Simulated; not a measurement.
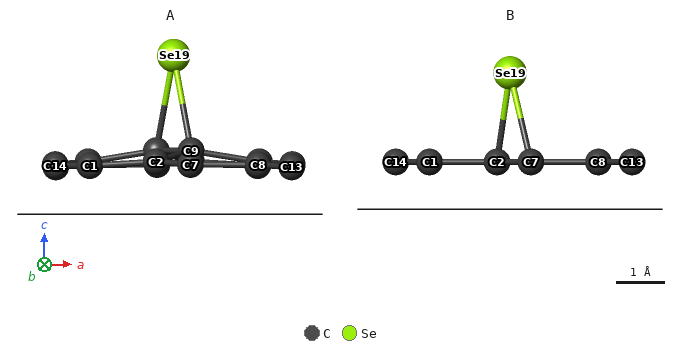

Two geometries of a slab of composition C₁₈Se, drawn at one scale. One is the start of a relaxation, the other its converged end. The picture is a ball-and-stick view of the cell of the calculation, outlined in the plane, without the vacuum (origin shifted), seen along the b axis.

Theory: DFT PBE, scalar-relativistic, plane waves, PAW. Settings: plane-wave cutoff 420 eV; k-point mesh 2 × 2 × 1; occupations fermi dirac; smearing width 0.02 eV; no spin polarisation; atoms relaxed in a fixed cell; force threshold 0.03 eV/Å; at most 60 steps.

### Which geometry has the lower energy?

Structure A is the relaxed one. It is Se on graphene monolayer, set down by a guess. The run was meant to prepare an end point of a later path (adatom hop) calculation, from a guessed geometry; whether the relaxed structure still is that end point isn't judged here. Over 4 geometry steps the energy falls by 1.039 eV per cell of the calculation. Largest force component: 3.9 eV/Å at the start, 0.013 eV/Å at the end. The atom that moves furthest relative to the structure's centre is the Se atom (0.37 Å at 13° to the normal (+c side)). Largest moves by element: Se 0.37 Å, C 0.24 Å. The cell doesn't change. Some distances before and after: C–Se 2.615 → 2.939 Å, C–Se 2.008 → 2.134 Å, C–C 1.424 → 1.468 Å, C–C 1.424 → 1.397 Å. Bond angles that change, for instance: C–C–Se 97.8° → 108.4°, C–C–Se 102.3° → 108.4°, C–C–Se 102.6° → 108.4°. Cost: 26 s on 1 thread of Arm Neoverse V2 (shared host), peak memory 0.65 GiB.

Limits of the set-up: the periodic images lie only 7.4 Å apart, so the values are limited by the cell's size.
